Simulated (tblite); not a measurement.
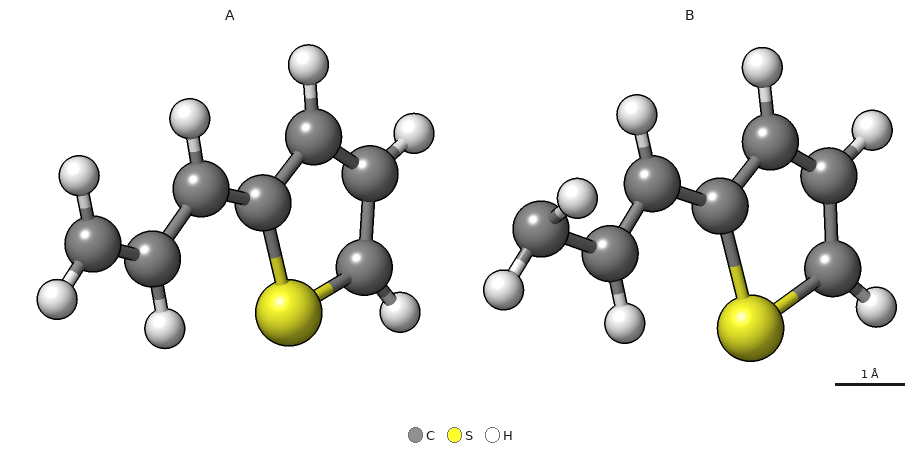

Two geometries of C$_{7}$H$_{7}$S (multiplicity 2), drawn at one scale. One is the start of a relaxation, the other its converged end. Style: ball-and-stick. Shown from a free direction.

Method: GFN2-xTB geometry optimisation, gas phase (tblite). 

### Which of the two is the end point?

Structure A is the relaxed one. An H atom moves most after the best rigid fit: 0.81 Å. Largest moves by element: H 0.81 Å, C 0.28 Å, S 0.23 Å. Some distances before and after: C–S 1.911 → 1.716 Å, C–C 1.517 → 1.348 Å, C–S 1.913 → 1.760 Å, C–C 1.481 → 1.387 Å. Among the angles between lasting bonds that change: C–C–H 109.9° → 121.3°, C–C–H 111.4° → 121.7°, H–C–H 107.6° → 117.0°. Over 71 geometry steps the energy falls by 2.224 eV.

Time and hardware: the GFN2-xTB geometry optimisation behind this (15 atoms in its input) took 0.35 s (wall time) on one thread of Arm Neoverse V2, with a peak memory of 0.18 GiB. The host was shared with other jobs, which can slow a run.
